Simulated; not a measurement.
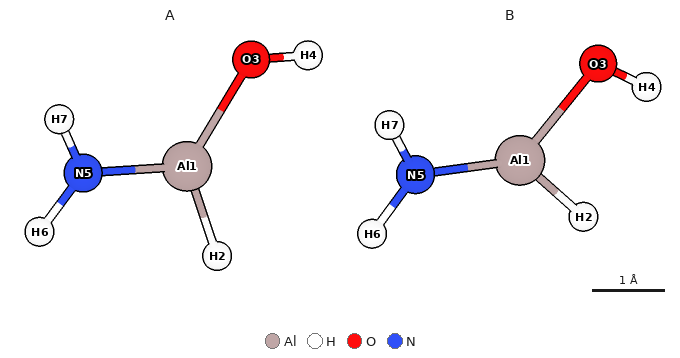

Two geometries of AlNH4O, drawn at one scale. One is the start of a relaxation, the other its converged end. A ball-and-stick model, seen at a tilt.

Computed with an electronic-structure code, RKS PBE/6-31G*. Set-up: no spin polarisation; force threshold 0.03 eV/Å; at most 50 steps.

Which geometry has the lower energy?

Answer. Structure A is the relaxed one. The run was meant to prepare an end point of a later path (reaction) calculation, from a guessed geometry; whether the relaxed structure still is that end point isn't judged here. H2 moves most after the best rigid fit: 0.66 Å. Largest moves by element: H 0.66 Å, O 0.18 Å, Al 0.17 Å, N 0.14 Å. Near-neighbour distances that change, for instance: Al1–H2 1.550 → 1.599 Å, Al1–O3 1.743 → 1.731 Å, Al1–N5 1.777 → 1.784 Å. Among the angles between lasting bonds that change: H2–Al1–O3 87.2° → 123.0°, H2–Al1–N5 140.8° → 120.3°, O3–Al1–N5 131.9° → 116.7°. After 7 geometry steps the energy has fallen by 63.4 kJ/mol. The largest force component goes from 1.4 to 0.02 eV/Å.

Timing: the PBE/6-31G* relaxation behind this (7 atoms in its input) took 15 s (wall time) on one thread of Arm Neoverse V1, with a peak memory of 0.12 GiB. The host was shared, so the time is rough. The program was a development build.
